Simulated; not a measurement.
CF3GeN (SMILES N#[C][Ge]([F])([F])[F])

Input file:

```
crystal:
  periodic: [false, false, false]
  atoms:
    - {symbol: N, position_ang: [2.193470, -0.758660, 0.984262]}
    - {symbol: C, position_ang: [1.194033, -0.416713, 0.530831]}
    - {symbol: Ge, position_ang: [-0.450240, 0.145766, -0.215143]}
    - {symbol: F, position_ang: [-1.471954, -1.183167, -0.466178]}
    - {symbol: F, position_ang: [-0.193032, 0.914385, -1.703784]}
    - {symbol: F, position_ang: [-1.230278, 1.234388, 0.823812]}
basis:
  gaussian: {orbitals: def2-TZVPP}
hamiltonian: {xc: pbe0, dispersion: d4}
output: {orbitals: {seedname: orbitals}}
```

Run with:

```sh
dft run in.yaml --threads 4 --pin off --events-out ev --progress --plain --max-ram 10444MiB
```

Geometry: PBE0-D4/def2-TZVP.

The calculation used an electronic-structure code, RKS PBE0-D4/def2-TZVPP.

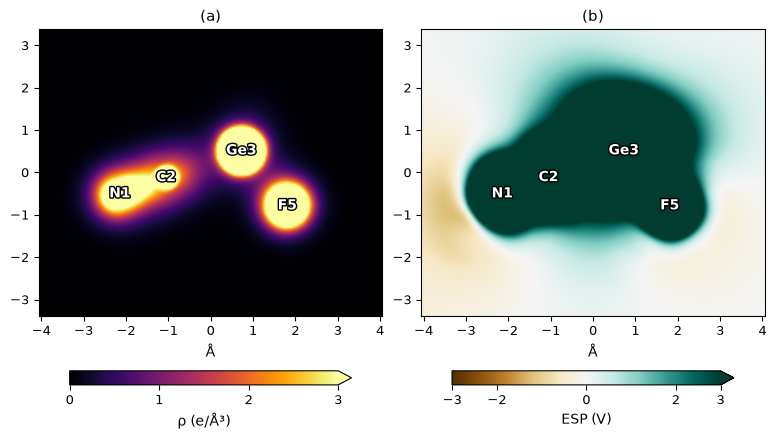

Figure 1. (a) total electron density; (b) electrostatic potential on the plane of atoms C2, Ge3 and F5.

**Interpret the plot.**

The plane passes through N, C, Ge and F nuclei.
C–N (1.15 Å): the density is about 3.7 e/Å³ at the midpoint.
Ge–F (1.69 Å): ρ is about 1.1 e/Å³ halfway.
C–Ge (1.89 Å): the density is about 0.94 e/Å³ at the midpoint.
In this plane, outside the dense part of the molecule, the potential is most negative (−1.2 V) near N1.

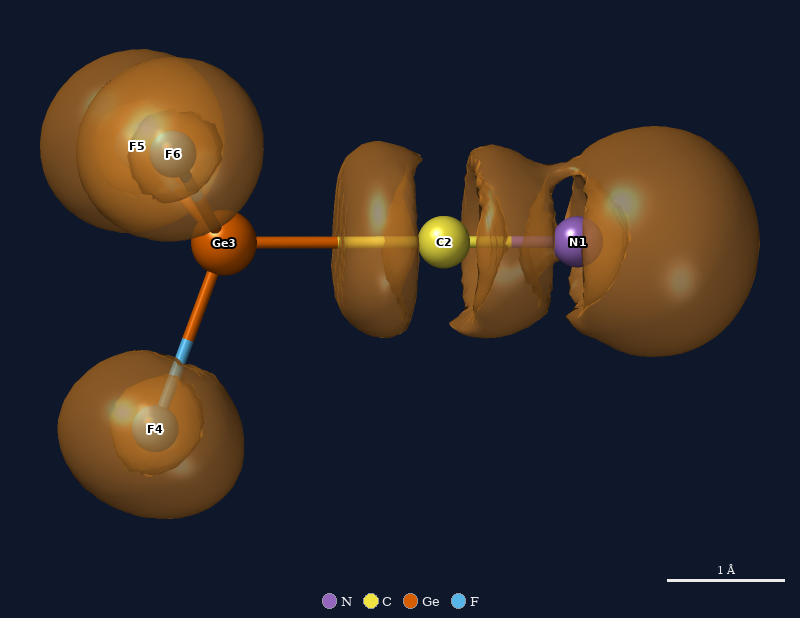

Figure 2. Isosurface of the ELF at 0.75 (orange), seen across its widest extent. Only the valence region is drawn (cores and ρ < 0.01 e/Å³ removed).

**Describe the localisation domains.**

The ELF exceeds this value in one lobe of the valence shell of C pointing towards Ge (polar bonds), one region on N in which the atom's valence shell and bonds are merged and three regions wrapped around F (the valence shell of each). Along the contacts the grid gives the following. C–N (1.15 Å): the ELF peaks at about 0.85 between the atoms (a multiple bond). Ge–F (1.69 Å): the ELF peaks at about 0.80 in the valence shell of F, 0.5 Å from its nucleus, and is about 0.25 at the midpoint.

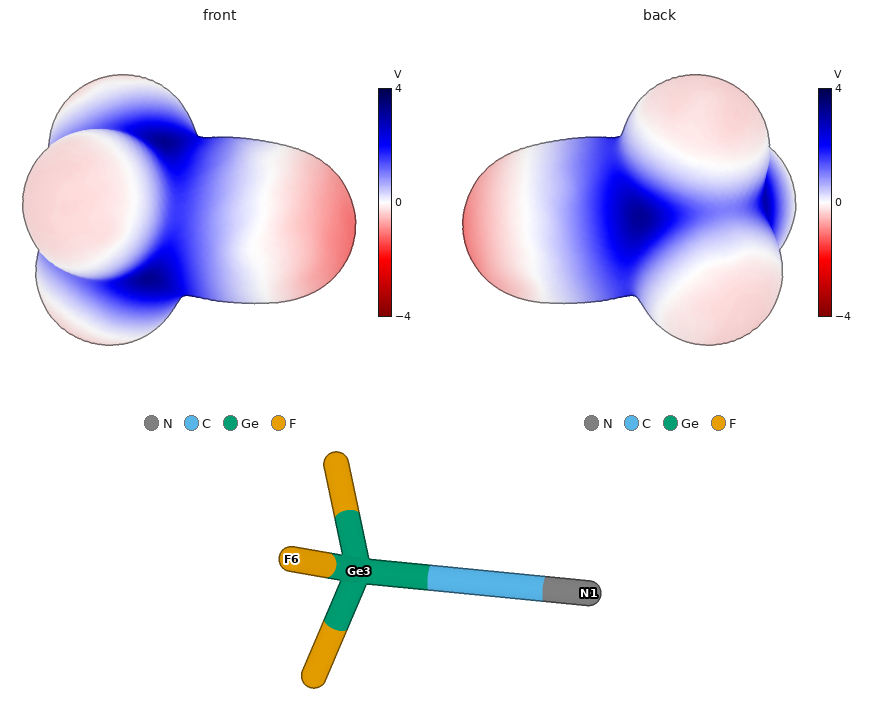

Figure 3. The electrostatic potential painted on the density surface at 0.002 e/bohr³, seen from the front and from behind; the colour scale runs from red (negative) to blue (positive). The bare structure is drawn below in the same view.

**Which sites attract a positive test charge, and which a negative one?**

A positive charge is drawn to the negative regions and a negative charge to the positive ones. The most negative region (about −1.0 V) lies over N1, the most positive (about +3.1 V) over Ge3. N1 is a likely acceptor of a hydrogen bond.

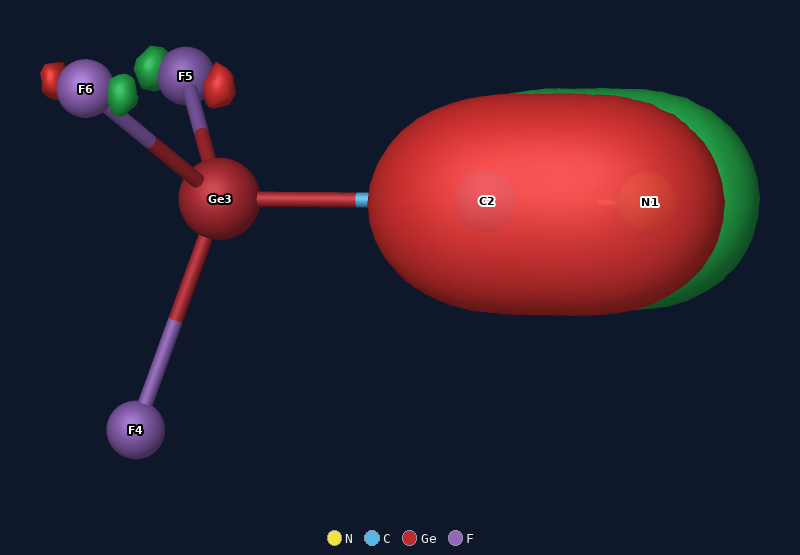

Figure 4. The HOMO at ±0.2 Å⁻³ᐟ² (green and red are the two phases), seen at a tilt.

**Where does this orbital lie, and at what energy?**

Its weight (Hirshfeld) is mainly on N1 (about 50 %) and C2 (about 45 %); π-bonding across N1–C2. It is one of a degenerate set, so its orientation is arbitrary. Its energy is −11.32 eV.

A run of the PBE0-D4/def2-TZVPP single point behind this (6 atoms in its input) took 1.6 s on 4 threads of Arm Neoverse V2. The host was shared, so the time is rough. The program was a development build.
